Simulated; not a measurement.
# Electron bands of 1T-CaF₂ monolayer

1T-CaF₂ monolayer; a = 3.509 Å in the plane. The bands below were taken from an LDA calculation by the program (a plane-wave cutoff of 420 eV and 18 × 18 × 1 k-points). Zero is the top of the valence band.

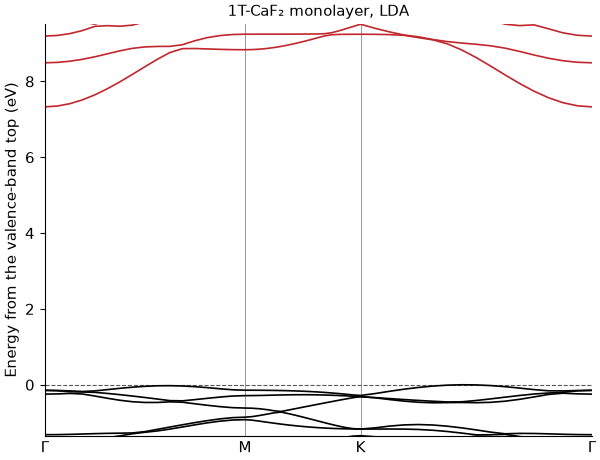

Along this path the valence-band top lies between K and Γ (about 44 % of the way from K) and the conduction-band bottom at Γ. The gap between them is 7.33 eV and indirect; the smallest vertical gap is 7.48 eV, at Γ. Gaps from LDA tend to fall short of measured ones, often by a third or more.

Run time: 30 s on 2 threads of Arm Neoverse N1, shared host (SCF, bands and DOS, LDA, CaF2, 3 atoms, k-mesh 18×18×1, cutoff 420 eV).
